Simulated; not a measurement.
# Pair distribution of 50B₂O₃–25SiO₂–12MgO–12CaO (mol %) glass

A 50B₂O₃–25SiO₂–12MgO–12CaO (mol %) glass at 2.38 g/cm³. The cell comes from a melt at 3000 K, run with Guillot and Sator's pair potential (2007) with the boron terms of Wang and co-workers (2018) and cooled to 300 K at 10 K/ps, and the energy was minimised. g(r) compares the number of pairs at each distance with that of a uniform spread of atoms, here smoothed by 0.05 Å. Other pairs aren't drawn.

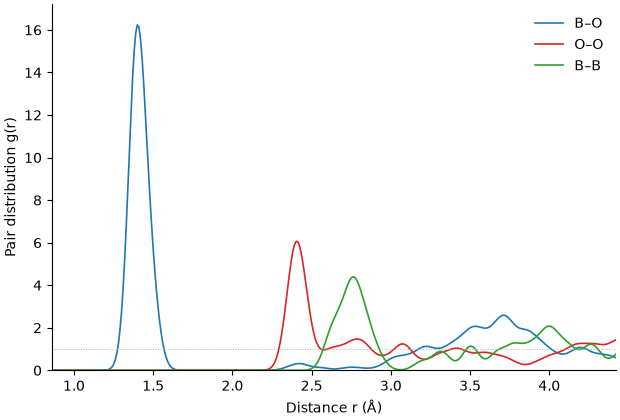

The B–O bonds average 1.42 Å, with a spread of 0.04 Å, and no B–O pair lies between 1.52 and 2.37 Å, so neighbours can be counted without a choice of cutoff: 3.25 for each B atom on average. The curves end at 4.4 Å, half the width of the periodic box.

Values given without a source come from calculations.

Measured cost: 3.5 s on 4 threads of Intel Xeon Platinum 8375C at 2.90GHz (Ice Lake), shared host (SCF, PBE, CaMgSi2B8O18, 60 atoms, k-mesh 1×1×1, cutoff 420 eV).
